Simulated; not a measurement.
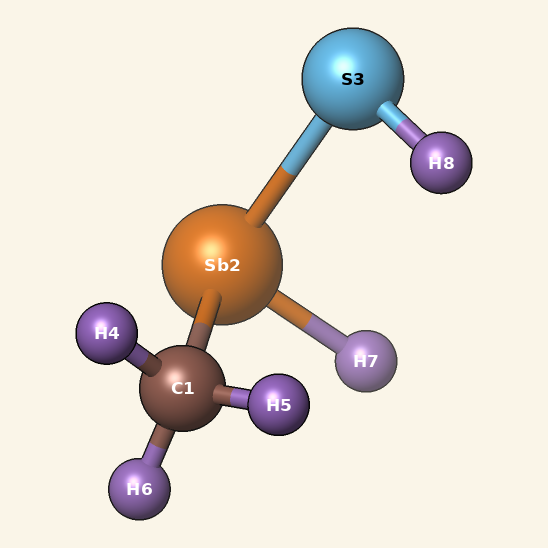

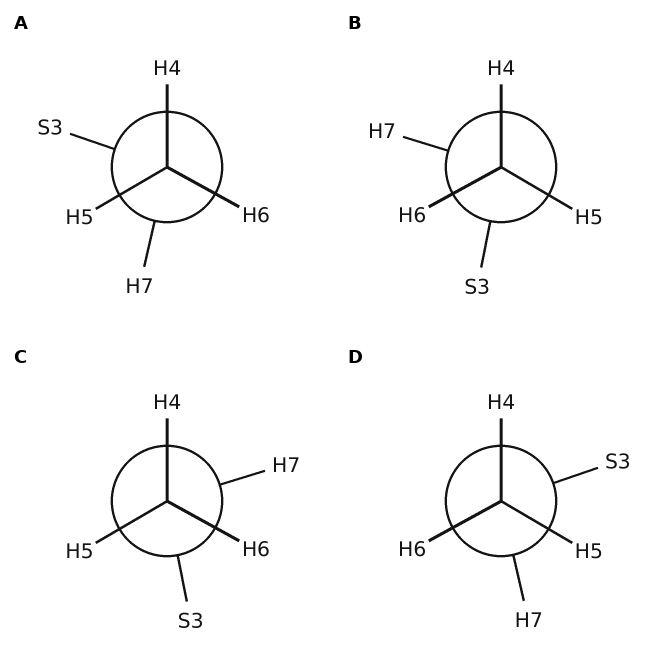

Depth is shown by fading: the farther an atom, the more it takes the colour of the background. Bonds that would overlap in a projection are set slightly apart. The geometry was computed by an optimisation with PBE0-D4/def2-TZVP.

> Which Newman projection shows the view along C1–Sb2, with C1 in front?

D. The torsion angle H4–C1–Sb2–S3 is 71°, synclinal (gauche).

Cost: the PBE0-D4/def2-TZVP relaxation behind this (8 atoms in its input) needed 25 s (wall time) on 2 threads of Arm Neoverse V1. The host was shared, and the program was a development build.
